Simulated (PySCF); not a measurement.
# C₃H₅BrGe: NMR shifts, electronic excitations and K edges in gas and solvents, part 2 of 2

PySCF 2.14.0. Atoms count from 0.

## (5) Excited states and response: B3LYP/def2-SVPD

Job settings and geometry (Å):

```
{"job": {"kind": "uv", "xc": "B3LYP", "basis": "def2-SVPD", "dynamic": true, "nstates": 6, "ntriplets": 0}, "charge": 0, "multiplicity": 1}
C     -1.805374     0.335171     0.210406
C     -0.376544     0.169787     0.026107
C      0.824818     0.034222    -0.123416
Ge     2.684613    -0.190288    -0.305490
Br     3.641081    -0.059741     1.798281
H     -2.017681     0.848128     1.161322
H     -2.241872     0.934568    -0.603420
H     -2.316519    -0.639740     0.228600
H      3.017443    -1.580476    -0.857604
H      3.292896     0.934283    -1.150629
```

With the program's defaults for keys left out, this is: TDDFT B3LYP/def2-SVPD, vertical, gas phase, core orbitals frozen in the response.

What it wrote:

```text
coarse grid: 42648 points
cycle   1  E = -4767.8298895069  dE = -1.265e+00  |g| = 5.989e-01  |ddm| = 6.684e+00
cycle   2  E = -4767.7961679014  dE =  3.372e-02  |g| = 7.305e-01  |ddm| = 2.442e+00
cycle   3  E = -4767.8947943885  dE = -9.863e-02  |g| = 5.849e-02  |ddm| = 1.379e+00
cycle   4  E = -4767.8952019436  dE = -4.076e-04  |g| = 2.999e-02  |ddm| = 1.377e-01
cycle   5  E = -4767.8953424075  dE = -1.405e-04  |g| = 1.883e-02  |ddm| = 7.032e-02
cycle   6  E = -4767.8954298813  dE = -8.747e-05  |g| = 3.098e-03  |ddm| = 3.133e-02
cycle   7  E = -4767.8954324339  dE = -2.553e-06  |g| = 3.209e-04  |ddm| = 8.244e-03
final grid: 86600 points
cycle   8  E = -4767.8953932950  dE = -1.934e-08  |g| = 4.225e-04  |ddm| = 5.912e-03
cycle   9  E = -4767.8953931983  dE =  9.667e-08  |g| = 7.614e-04  |ddm| = 2.363e-03
cycle  10  E = -4767.8953933335  dE = -1.351e-07  |g| = 1.847e-04  |ddm| = 1.520e-03
cycle  11  E = -4767.8953933424  dE = -8.881e-09  |g| = 1.947e-05  |ddm| = 2.702e-04
cycle  12  E = -4767.8953933424  dE = -7.822e-11  |g| = 2.838e-06  |ddm| = 4.232e-05
converged SCF energy = -4767.8953933424

Static polarisability (au): isotropic 91.101, principal 68.423 82.325 122.554

Singlet excitations
state   eV       nm        f      main configurations
  1   5.3334    232.5   0.00067   H-1->L 0.91
  2   5.5861    222.0   0.05662   H->L 0.82
  3   5.6787    218.3   0.00961   H-2->L 0.94
  4   5.8642    211.4   0.01435   H-3->L 0.85
  5   6.1092    202.9   0.00038   H->L+2 0.76, H->L+1 0.10, H-3->L+2 0.09
  6   6.5547    189.2   0.01368   H->L+1 0.59, H-1->L+2 0.13, H->L+2 0.10
```

It took 40 s on 1 thread, shared host.

Frontier orbitals and where they lie:

```tsv
orbital	eV	atoms
HOMO−3	-8.06	Br4 64 %, C2 11 %, Ge3 11 %
HOMO−2	-7.93	Br4 70 %, C2 10 %, C1 8 %
HOMO−1	-7.69	C2 31 %, C1 29 %, Br4 14 %
HOMO	-7.68	C2 31 %, Br4 29 %, C1 28 %
LUMO	-1.19	Br4 31 %, Ge3 28 %, C2 14 %
LUMO+1	-0.14	Ge3 34 %, H8 16 %, C2 13 %
LUMO+2	-0.12	Ge3 24 %, C1 23 %, C2 22 %
```

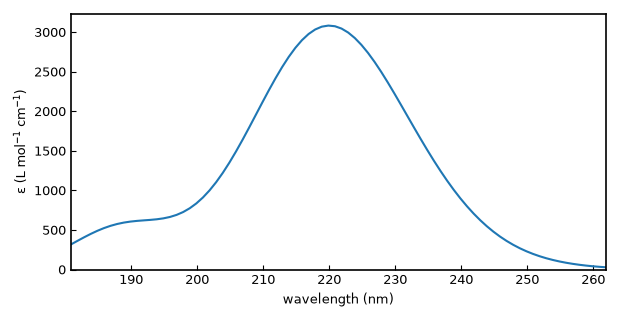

Absorption spectrum: each of the 6 states is a Gaussian band of 0.4 eV half-width at 1/e. Beyond the last state computed it falls off for lack of states.

Ground-state properties from the same run:

```tsv
property	computed
dipole moment (D)	2.86
polarisability (Å³)	13.50
HOMO–LUMO gap (eV)	6.49
−ε(HOMO) (eV)	7.68
C6 with itself (au)	2794
```

## (6) Ultraviolet spectrum: B3LYP/def2-SVPD in chloroform

Same as in step 5 but for these lines:

```diff
@@ -1,2 +1,2 @@
-{"job": {"kind": "uv", "xc": "B3LYP", "basis": "def2-SVPD", "dynamic": true, "nstates": 6, "ntriplets": 0}, "charge": 0, "multiplicity": 1}
+{"job": {"kind": "uv", "xc": "B3LYP", "basis": "def2-SVPD", "solvent": "chloroform", "nstates": 6, "ntriplets": 0}, "charge": 0, "multiplicity": 1}
 C     -1.805374     0.335171     0.210406
```

With the program's defaults for keys left out, this is: TDDFT B3LYP/def2-SVPD, vertical, IEF-PCM chloroform (non-equilibrium linear response), core orbitals frozen in the response.

What it wrote:

```text
coarse grid: 42648 points
cycle   1  E = -4767.8367888485  dE = -1.272e+00  |g| = 5.929e-01  |ddm| = 6.690e+00
cycle   2  E = -4767.8112649184  dE =  2.552e-02  |g| = 7.058e-01  |ddm| = 2.442e+00
cycle   3  E = -4767.8989585821  dE = -8.769e-02  |g| = 4.942e-02  |ddm| = 1.346e+00
cycle   4  E = -4767.8991995707  dE = -2.410e-04  |g| = 2.530e-02  |ddm| = 1.266e-01
cycle   5  E = -4767.8993104482  dE = -1.109e-04  |g| = 1.488e-02  |ddm| = 6.160e-02
cycle   6  E = -4767.8993635130  dE = -5.306e-05  |g| = 2.872e-03  |ddm| = 2.406e-02
cycle   7  E = -4767.8993655140  dE = -2.001e-06  |g| = 2.255e-04  |ddm| = 6.379e-03
final grid: 86600 points
cycle   8  E = -4767.8993270704  dE = -3.301e-08  |g| = 2.325e-04  |ddm| = 5.636e-03
cycle   9  E = -4767.8993270568  dE =  1.354e-08  |g| = 3.345e-04  |ddm| = 9.557e-04
cycle  10  E = -4767.8993270816  dE = -2.479e-08  |g| = 8.762e-05  |ddm| = 6.099e-04
cycle  11  E = -4767.8993270835  dE = -1.903e-09  |g| = 1.440e-05  |ddm| = 1.443e-04
cycle  12  E = -4767.8993270836  dE = -7.640e-11  |g| = 1.486e-06  |ddm| = 3.290e-05
converged SCF energy = -4767.8993270836

Static polarisability (au): isotropic 112.882, principal 86.514 103.455 148.677

Singlet excitations
state   eV       nm        f      main configurations
  1   5.3040    233.8   0.00060   H->L 0.95
  2   5.6101    221.0   0.09861   H-1->L 0.84, H->L+2 0.11
  3   5.8182    213.1   0.01481   H-2->L 0.98
  4   5.9627    207.9   0.01373   H-3->L 0.93
  5   6.1586    201.3   0.00052   H-1->L+2 0.89
  6   6.5787    188.5   0.03493   H-1->L+1 0.61, H->L+2 0.21
```

Wall time 28 s (1 thread, shared host).

This run: HOMO -7.66 eV, LUMO -1.19 eV; lowest singlet 5.30 eV.

## (7) Ultraviolet spectrum: B3LYP/def2-SVPD in tetrahydrofuran

Same as in step 6 but for these lines:

```diff
@@ -1,2 +1,2 @@
-{"job": {"kind": "uv", "xc": "B3LYP", "basis": "def2-SVPD", "solvent": "chloroform", "nstates": 6, "ntriplets": 0}, "charge": 0, "multiplicity": 1}
+{"job": {"kind": "uv", "xc": "B3LYP", "basis": "def2-SVPD", "solvent": "tetrahydrofuran", "nstates": 6, "ntriplets": 0}, "charge": 0, "multiplicity": 1}
 C     -1.805374     0.335171     0.210406
```

With the program's defaults for keys left out, this is: TDDFT B3LYP/def2-SVPD, vertical, IEF-PCM tetrahydrofuran (non-equilibrium linear response), core orbitals frozen in the response.

What it wrote:

```text
coarse grid: 42648 points
cycle   1  E = -4767.8376991492  dE = -1.272e+00  |g| = 5.922e-01  |ddm| = 6.691e+00
cycle   2  E = -4767.8130829221  dE =  2.462e-02  |g| = 7.030e-01  |ddm| = 2.443e+00
cycle   3  E = -4767.8995542704  dE = -8.647e-02  |g| = 4.876e-02  |ddm| = 1.342e+00
cycle   4  E = -4767.8997835209  dE = -2.293e-04  |g| = 2.508e-02  |ddm| = 1.261e-01
cycle   5  E = -4767.8998949422  dE = -1.114e-04  |g| = 1.446e-02  |ddm| = 6.109e-02
cycle   6  E = -4767.8999449090  dE = -4.997e-05  |g| = 2.835e-03  |ddm| = 2.322e-02
cycle   7  E = -4767.8999468495  dE = -1.940e-06  |g| = 2.216e-04  |ddm| = 6.226e-03
final grid: 86600 points
cycle   8  E = -4767.8999085019  dE = -3.312e-08  |g| = 2.270e-04  |ddm| = 5.626e-03
cycle   9  E = -4767.8999084908  dE =  1.111e-08  |g| = 3.157e-04  |ddm| = 9.035e-04
cycle  10  E = -4767.8999085129  dE = -2.218e-08  |g| = 7.898e-05  |ddm| = 5.636e-04
cycle  11  E = -4767.8999085145  dE = -1.577e-09  |g| = 1.482e-05  |ddm| = 1.330e-04
cycle  12  E = -4767.8999085146  dE = -3.820e-11  |g| = 1.446e-06  |ddm| = 3.315e-05
converged SCF energy = -4767.8999085146

Static polarisability (au): isotropic 116.704, principal 90.219 107.313 152.579

Singlet excitations
state   eV       nm        f      main configurations
  1   5.3026    233.8   0.00058   H->L 0.95
  2   5.6178    220.7   0.09761   H-1->L 0.84, H->L+2 0.12
  3   5.8401    212.3   0.01476   H-2->L 0.98
  4   5.9835    207.2   0.01346   H-3->L 0.94
  5   6.1677    201.0   0.00052   H-1->L+2 0.90
  6   6.5874    188.2   0.03493   H-1->L+1 0.61, H->L+2 0.21
```

Run time: 28 s. Hardware: 1 thread, shared host.

This run: HOMO -7.66 eV, LUMO -1.20 eV; lowest singlet 5.30 eV.

## (8) K-edge absorption: BHandHLYP/def2-SVPD+aug-pcX-1+pcseg-1

Same as in step 7 but for these lines:

```diff
@@ -1,2 +1,2 @@
-{"job": {"kind": "uv", "xc": "B3LYP", "basis": "def2-SVPD", "solvent": "tetrahydrofuran", "nstates": 6, "ntriplets": 0}, "charge": 0, "multiplicity": 1}
+{"job": {"kind": "xas", "xc": "BHandHLYP", "basis": {"default": "aug-pcX-1", "H": "pcseg-1", "Br": "def2-SVPD", "Ge": "def2-SVPD"}}, "charge": 0, "multiplicity": 1}
 C     -1.805374     0.335171     0.210406
```

With the program's defaults for keys left out, this is: core-valence-separated TDA BHandHLYP/aug-pcX-1 H:pcseg-1 Br:def2-SVPD Ge:def2-SVPD, K edges, non-relativistic, gas phase.

What it wrote:

```text
coarse grid: 42648 points
cycle   1  E = -4767.7317589476  dE = -1.205e+00  |g| = 4.649e-01  |ddm| = 5.484e+00
cycle   2  E = -4767.7494144889  dE = -1.766e-02  |g| = 4.236e-01  |ddm| = 1.770e+00
cycle   3  E = -4767.7804743570  dE = -3.106e-02  |g| = 3.867e-02  |ddm| = 6.833e-01
cycle   4  E = -4767.7806236799  dE = -1.493e-04  |g| = 2.318e-02  |ddm| = 1.067e-01
cycle   5  E = -4767.7807249982  dE = -1.013e-04  |g| = 1.265e-02  |ddm| = 4.370e-02
cycle   6  E = -4767.7807628020  dE = -3.780e-05  |g| = 1.155e-03  |ddm| = 2.027e-02
cycle   7  E = -4767.7807631263  dE = -3.243e-07  |g| = 3.141e-04  |ddm| = 2.513e-03
final grid: 86600 points
cycle   8  E = -4767.7807349428  dE = -3.090e-08  |g| = 2.425e-04  |ddm| = 2.132e-03
cycle   9  E = -4767.7807349486  dE = -5.798e-09  |g| = 2.001e-04  |ddm| = 6.450e-04
cycle  10  E = -4767.7807349576  dE = -8.992e-09  |g| = 2.480e-05  |ddm| = 2.488e-04
cycle  11  E = -4767.7807349577  dE = -1.191e-10  |g| = 1.337e-05  |ddm| = 5.050e-05
converged SCF energy = -4767.7807349577

C K edge
   eV          f      from atoms
  283.153   0.04946   C2
  283.277   0.05234   C2
  283.284   0.04892   C1
  283.540   0.05644   C1
  285.328   0.01865   C2
  285.972   0.00756   C2
  286.064   0.00460   C0
  286.104   0.00538   C0
  286.166   0.01381   C2
  286.353   0.01340   C0
  286.426   0.00137   C1
  286.803   0.00352   C2
  287.163   0.01085   C2
  287.174   0.00086   C1
  287.236   0.02983   C0
  287.471   0.02124   C0
```

Wall time 18 s (1 thread, shared host).

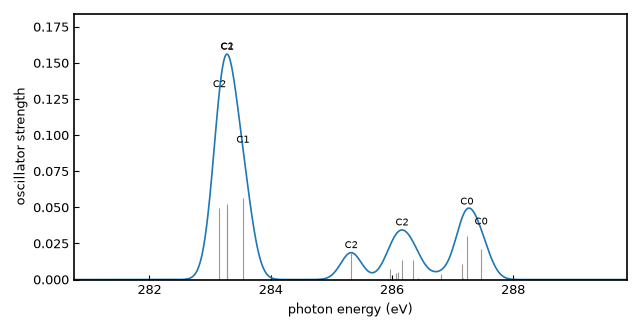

The C K edge. Lines are broadened to a width of 0.40 eV (Gaussian).

## (9) Side by side: NMR shifts

Shifts (ppm), means over like atoms, with basis size and wall time:

```tsv
run	C1	C2	C0	H8	H5	Ge3	functions	time
PBE0/pcSseg-1 in chloroform	119.9	80.0	6.0	5.53	2.14	-107	158	22 s
PBE0/pcSseg-1 in tetrahydrofuran	120.6	79.8	6.1	5.55	2.17	-106	158	21 s
```

The continuum's effect on the ground state:

```tsv
solvent	ε	polarisation energy (Eh)	μ (D)
chloroform	4.71	-0.0048	3.43
tetrahydrofuran	7.43	-0.0056	3.50
```

## (10) Side by side: electronic excitations

Excitations and ground-state properties, with basis size and wall time:

```tsv
run	lowest singlet (eV)	brightest (eV)	f	gap (eV)	α (Å³)	μ (D)	functions	time
B3LYP/def2-SVPD	5.33	5.59	0.057	6.49	13.50	2.86	179	40 s
B3LYP/def2-SVPD in chloroform	5.30	5.61	0.099	6.47	16.73	3.44	179	28 s
B3LYP/def2-SVPD in tetrahydrofuran	5.30	5.62	0.098	6.47	17.29	3.52	179	28 s
```

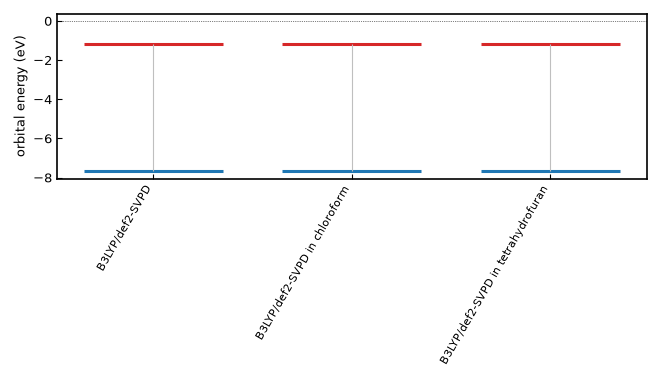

HOMO (blue) and LUMO (red) run by run.

The continuum's effect on the ground state:

```tsv
solvent	ε	polarisation energy (Eh)	μ (D)
chloroform	4.71	-0.0044	3.44
tetrahydrofuran	7.43	-0.0052	3.52
```

## (11) Results

What follows sums up all 2 parts.

| quantity | value |
| --- | --- |
| point group | C1 |
| rotational constants (main isotopes) | 3.59, 0.85, 0.70 GHz |
| ¹³C shifts against TMS (PBE0/pcSseg-1, chloroform) | 119.9, 80.0, 6.0 ppm |
| ¹H shifts against TMS (PBE0/pcSseg-1, chloroform, means over atoms taken as alike) | 5.53, 2.14 ppm |
| ⁷³Ge shifts against GeMe4 (PBE0/pcSseg-1, chloroform) | -107 ppm |
| shieldings of Br (PBE0/pcSseg-1, chloroform) | Br4 2736.9 ppm |
| lowest singlet (B3LYP/def2-SVPD) | 5.33 eV (232 nm), f = 0.001 |
| brightest single state of those computed | state 2, 5.59 eV, f = 0.057 |
| C K edge | first line 283.15 eV, strongest 283.54 eV (f = 0.056) |
| range of the shift of C1 | 119.9 to 120.6 ppm |
| range of the lowest singlet | 5.30 to 5.33 eV |

**Reading.** Relaxing lowered the energy by 0.048 eV in 3 steps; the close pair that moved most is Ge3–Br4, from 2.276 to 2.315 Å. No frequency check was run at this level, so the end point may be a saddle. At PBE0/pcSseg-1: Shielding is most anisotropic at Br4 (span 407 ppm, paramagnetic term -387 ppm). The first singlet state (HOMO−1→LUMO 0.91) lies at 5.33 eV and is dark; of the 6 states computed, the strongest absorption comes from state 2 at 5.59 eV. At the C edge the strongest single line lifts a 1s electron of C1 into LUMO+3 (weight 0.77), 0.4 eV above the first line. Absolute edge energies from this method are off by several eV; spacings are better. Among the atoms with a shift in every run: In ppm, C1 moves most: its shift spreads over 0.6 ppm, from 119.9 (PBE0/pcSseg-1 in chloroform) to 120.6 (PBE0/pcSseg-1 in tetrahydrofuran). The continuum holds electrostatics alone: no hydrogen bonds to the solvent, and the gas-phase geometry is kept. The lowest singlet runs from 5.30 eV (B3LYP/def2-SVPD in tetrahydrofuran) to 5.33 eV (B3LYP/def2-SVPD), while the orbital gap spans 6.47 to 6.49 eV. The lowest state need not be the same one in every run. Spin-orbit coupling is left out, which matters for shieldings and couplings at and beside the heavy atoms.
